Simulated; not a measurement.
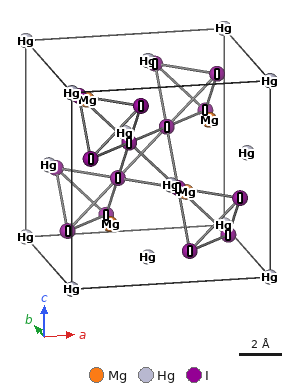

Starting structure of crystalline MgHgI4 (built on the HoCdCu4 type). A ball-and-stick model of the conventional cell (4 times the calculation's cell), seen slightly off an axis. Lengths and directions refer to the drawn axes.

Case: HoCdCu4 type (F-43m, No. 216).

Theory: DFT PBE, scalar-relativistic, plane waves, PAW.

The input:
```yaml
crystal:
  lattice:
    - [0.0, 4.908569992, 4.908569992]
    - [4.908569992, 0.0, 4.908569992]
    - [4.908569992, 4.908569992, 0.0]
  atoms:
    - { symbol: Mg, position: [0.75, 0.75, 0.75] }
    - { symbol: Hg, position: [0.0, 0.0, 0.0] }
    - { symbol: I, position: [0.8691377118, 0.3769540961, 0.3769540961] }
    - { symbol: I, position: [0.3769540961, 0.3769540961, 0.3769540961] }
    - { symbol: I, position: [0.3769540961, 0.8691377118, 0.3769540961] }
    - { symbol: I, position: [0.3769540961, 0.3769540961, 0.8691377118] }
basis:
  ecutwfc: 420
kpoints:
  mp_grid: { grid: [8, 8, 8] }
hamiltonian:
  xc: pbe
scf:
  occupations: { method: gaussian, width: 0.1 }
output:
  forces: true
  stress: true
  eigenvalues: true
relax:
  adjacent_minimum: "off"
  f_tol: 0.01
  max_steps: 80
  cell: { stress_tol: 0.05 }
```

Command:
```bash
dft run input.yaml --threads 1 --pin off --max-ram 2560MiB --backend cpu --events-out ev --progress --plain --runs-dir out
```

Where does the relaxation end?

The largest moves relative to the cell, 0.007 Å, are those of I3, I4, I5 and I6. I4 goes along [−1 1 −1]. Hg and Mg stay in place. Cell: a = b = c 9.817 → 9.883 Å (+0.7 %). Volume +2.0 %. Near-neighbour distances that change, for instance: I3–I4 3.417 → 3.451 Å, I3–I4 (another image) 3.525 → 3.537 Å. The space group stays F-43m (No. 216). The energy falls by 1.1 meV per atom in 2 accepted moves (3 points after the start). Largest force component: 0.039 eV/Å at the start, 0.0037 eV/Å at the end. The pressure goes from 0.35 to 0.02 GPa. At 1 point the geometry stayed and the basis and grid were re-selected for the new cell (energy shift of 0.1 meV per atom at most each time). The run took 2.9 min on 1 thread of Arm Neoverse V2, with other jobs on the host, peak memory 0.63 GiB.

History of the run:

```
step  E − E(0), meV/atom  largest force component, eV/Å  pressure, GPa  volume, Å³/atom                      note
   0                0.00                         0.0395           0.35           39.422                          
   1               -0.76                         0.0082           0.18           39.818                          
   2               -0.98                         0.0037           0.02           40.218                          
   3               -1.06                         0.0037           0.02           40.218  same geometry, new basis
```

The structure at the end:

```
CELL_PARAMETERS angstrom
0.00000 4.94137 4.94137
4.94137 0.00000 4.94137
4.94137 4.94137 0.00000
ATOMIC_POSITIONS crystal
Mg 0.75000 0.75000 0.75000
Hg 0.00000 0.00000 0.00000
I 0.87041 0.37653 0.37653
I 0.37653 0.37653 0.37653
I 0.37653 0.87041 0.37653
I 0.37653 0.37653 0.87041
```
